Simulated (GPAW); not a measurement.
# CuO: what the fields show

```xyz
4
Lattice="2.5526 2.5526 0.0000 -2.5526 2.5526 0.0000 0.0000 0.0000 2.5526" Properties=species:S:1:pos:R:3 pbc="T T T"
Cu    0.0000    0.0000    0.0000
Cu    0.0000    2.5526    0.0000
O     1.2763    1.2763    1.2763
O    -1.2763    1.2763    1.2763
```

Space group Pm-3m; a generated structure, not necessarily the stable one; built by placing these elements on a known structure type; computed pressure about 20 GPa in this cell; spin-polarised.

The calculation used GPAW Kohn-Sham DFT of a periodic cell, PBE, DFT+U, GPAW PAW data sets (gpaw-data 1.2.1) in GPAW 26.7.0.

In a PAW calculation such maps are meaningful between the atoms, not at the nuclei.

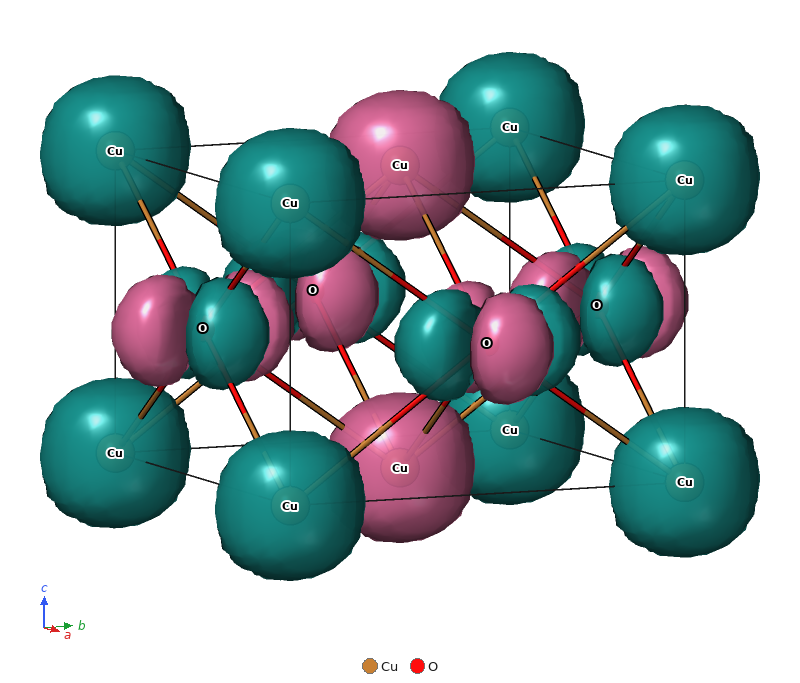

Figure 1. Isosurfaces of the magnetisation density (up minus down) at +0.06 (teal) and −0.06 e/Å³ (pink), seen slightly off an axis. Sticks mark near contacts.

Question: Describe the spin distribution.

Answer: The spin density sits on Cu: +0.3 μB and −0.3 μB in one cell of 4 atoms: antiferromagnetic in this solution, which needn't be the ground state, with some nearest magnetic neighbours parallel and some opposed. The cell of the calculation (4 atoms) carries 0.0 μB of net spin moment.

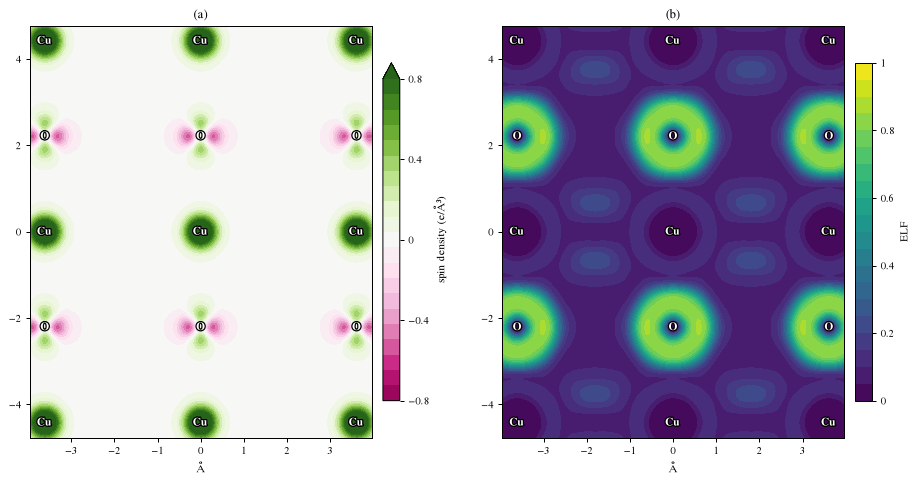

Figure 2. (a) spin density; (b) ELF on the (101) plane of the cell of the magnetic structure.

Question: What do the fields say about this system?

Answer:
- The plane passes through Cu and O nuclei.
- Cu–O (2.21 Å): the ELF peaks at about 0.85 in the valence shell of O, 0.6 Å from its nucleus, and is about 0.10 at the midpoint; no shared electron pair shows on this line.

Timing: the PBE+U single point behind this (4 atoms in its input) needed 4 min (wall time) on one thread of Intel Xeon Platinum 8375C (Ice Lake). The host was shared with other jobs, which can slow a run.
